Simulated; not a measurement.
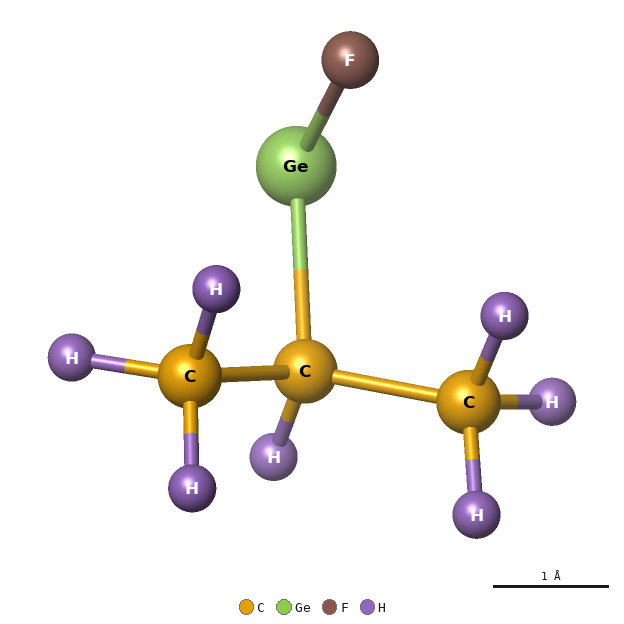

The structure as it stands in the input.

Input:

```yaml
crystal:
  periodic: [false, false, false]
  atoms:
    - {symbol: C, position_ang: [-0.752238, 0.083098, 1.096622]}
    - {symbol: C, position_ang: [0.057126, -0.613769, 0.008197]}
    - {symbol: C, position_ang: [1.237047, 0.235101, -0.453426]}
    - {symbol: Ge, position_ang: [-1.124226, -1.032131, -1.553597]}
    - {symbol: F, position_ang: [-1.532678, 0.653993, -1.901753]}
    - {symbol: H, position_ang: [-1.164254, 1.027526, 0.731592]}
    - {symbol: H, position_ang: [-0.124446, 0.310039, 1.965709]}
    - {symbol: H, position_ang: [-1.586645, -0.528024, 1.456146]}
    - {symbol: H, position_ang: [0.426424, -1.575112, 0.387561]}
    - {symbol: H, position_ang: [1.905433, 0.463707, 0.384381]}
    - {symbol: H, position_ang: [1.841754, -0.265236, -1.217005]}
    - {symbol: H, position_ang: [0.893803, 1.185509, -0.870424]}
basis:
  gaussian: {orbitals: "6-31G*"}
hamiltonian: {xc: {name: revPBE}}
md: {timestep: 1 fs, n_steps: 30, ensemble: nvt_langevin, temperature: 500, initial_velocities: maxwell_boltzmann, friction: 0.01, seed: 432}
```

It was started with:

```sh
dft run in.yaml --threads 4 --pin off --events-out ev --progress --plain --max-ram 10444MiB
```

What the program printed (its end):

```
mean field -62446.41410286 eV, -2294.8633905804 hartree, gradient 1.4e-5 eV, S^2 0.000000; 0 other end points of the search recorded, 0 dependent functions left out
the calculation of the forces begins
reference -62446.41414307 eV, -2294.8633920581 hartree; 33, 33 occupied and 76, 76 virtual orbitals, 1296 factors
1296 factors; their error is unknown
mean field -62446.41410286 eV, -2294.8633905804 hartree, gradient 2.8e-5 eV, S^2 0.000000; 1 other end points of the search recorded, 0 dependent functions left out
the calculation of the forces begins
reference -62446.41414307 eV, -2294.8633920581 hartree; 33, 33 occupied and 76, 76 virtual orbitals, 1296 factors
md step    30: t =    30.00 fs  T =   296.6 K  F+E_penalty+E_count = -62446.41410286 eV  E_kin = 0.460041 eV  (31 SCF iters)
Total energy: -62446.41414307 eV, -2294.8633920581 hartree
Atom 0 at    -0.931085    -0.090928     0.974097 Å, force    -0.353055     2.263419     2.441415 eV/Å
Atom 1 at     0.111011    -0.565586     0.027697 Å, force    -0.500484    -1.581196    -0.795760 eV/Å
Atom 2 at     1.188848     0.359453    -0.482881 Å, force    -0.759819     1.047315    -1.287062 eV/Å
Atom 3 at    -1.102982    -1.065520    -1.512183 Å, force    -0.386788    -0.114216    -0.595448 eV/Å
Atom 4 at    -1.698520     0.602644    -1.936256 Å, force     0.332771    -0.420740     0.222725 eV/Å
Atom 5 at    -1.304518     0.930005     0.683705 Å, force     0.062835    -0.573466     0.086837 eV/Å
Atom 6 at    -0.516031     0.051702     2.035401 Å, force    -0.408291    -0.157997    -0.807148 eV/Å
Atom 7 at    -1.831859    -0.725601     1.116337 Å, force     0.109118    -0.238212    -0.214739 eV/Å
Atom 8 at     0.550544    -1.502551     0.471755 Å, force    -0.060419     0.359187    -0.571747 eV/Å
Atom 9 at     2.068631     0.094972     0.030615 Å, force     1.838958     0.396366     0.911631 eV/Å
Atom 10 at     1.414221     0.218176    -1.552351 Å, force     0.163355    -0.626954    -0.365908 eV/Å
Atom 11 at     0.965400     1.452107    -0.545985 Å, force    -0.038181    -0.353506     0.975204 eV/Å
Dipole moment:     0.278929    -0.197184     0.260407 e Å
```

The calculation finished and met its thresholds.

The run behind this (12 atoms in its input) took 36 s (wall time) on 4 threads of Intel Xeon Platinum 8488C. The host was shared, and the program was a development build.
